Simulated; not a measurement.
# Bands of As along high-symmetry lines

A single layer of As with a rectangular cell, 2.4 Å from its lowest to its highest nuclei; a = 4.175 Å and b = 3.758 Å in the plane. The bands below were calculated with the LDA functional (a plane-wave cutoff of 420 eV and 6 × 6 × 1 k-points). Dots are the computed points. Zero is the top of the valence band.

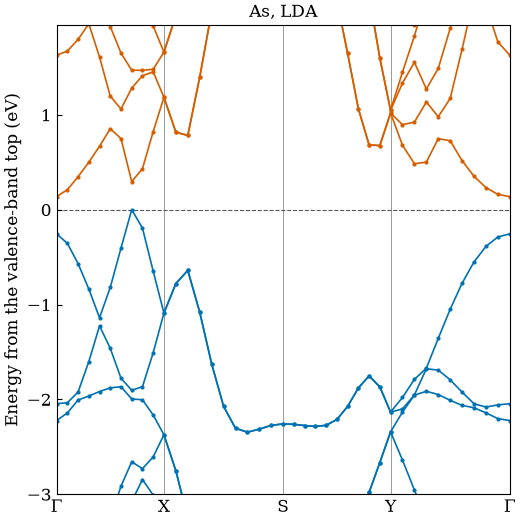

**Where on the path does the valence band peak?** Between X and Γ (about 30 % of the way from X).

**Where is the bottom of the conduction band?** At Γ.

**Is the gap on this path direct, and how large is it?** Indirect, 0.14 eV; the smallest vertical gap is 0.30 eV.

Gaps from LDA tend to fall short of measured ones, often by a third or more. Spin–orbit coupling isn't included.

Measured cost: 8.4 s on 4 threads of Arm Neoverse V2, shared host (SCF and bands, LDA, As, 4 atoms, k-mesh 6×6×1, cutoff 420 eV).
